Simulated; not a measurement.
# Layer-resolved density of states of P/Al(111)

The density of states of P/Al(111), projected onto the atoms of each layer (PBE, 6 × 6 k-points in the plane). Symbols along the top name the layers, the dashed line is the Fermi level. The brightest or darkest 1 % of values share one colour.

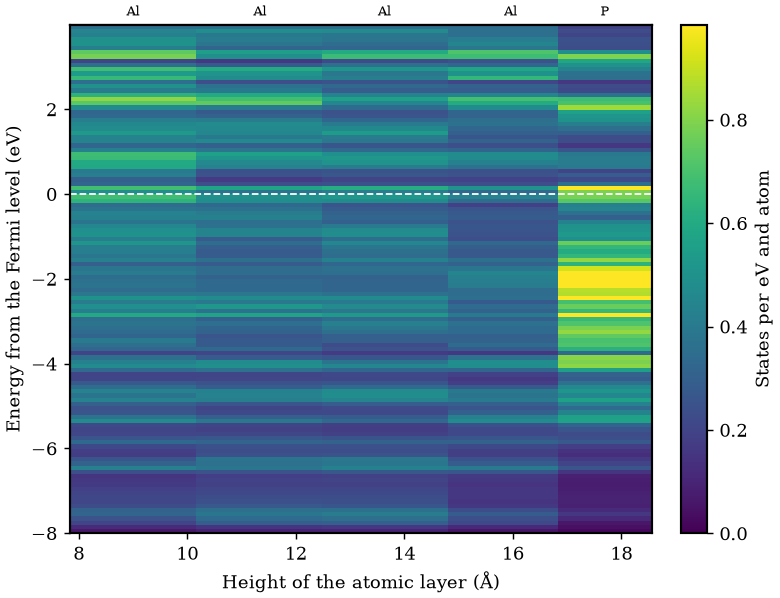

Within 1 eV of the Fermi level several layers, among them the Al one at 9.0 Å, have the most states, 0.49 per eV and atom, and the Al layer at 16.0 Å the fewest, 0.31. There is one P atom to 14.2 Å² of surface. P sits on the upper face alone, in fcc hollows; whether it would rather sit elsewhere isn't told here. The lower face is bare.

Values given without a source come from calculations.

The run (relaxation of atoms and DOS, PBE, Al8P, 18 atoms, k-mesh 6×6×1, cutoff 420 eV) took 1.7 min on 2 threads of Arm Neoverse V1, shared host.
